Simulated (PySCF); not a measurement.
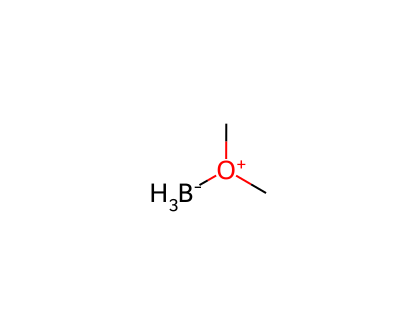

(Drawn from a calculation with PySCF.)

A structural formula.

> Transcribe the drawing into SMILES.

[BH3-][O+](C)C

> What is the molecular formula?

C2H9BO.

> An optimisation with PBE0-D3(BJ)/def2-SVP gave a structure of which point group?

Cs.

Time and hardware: the PBE0-D3(BJ)/def2-SVP geometry optimisation behind this (13 atoms in its input) took 12 s of wall time on one thread (processor not recorded).
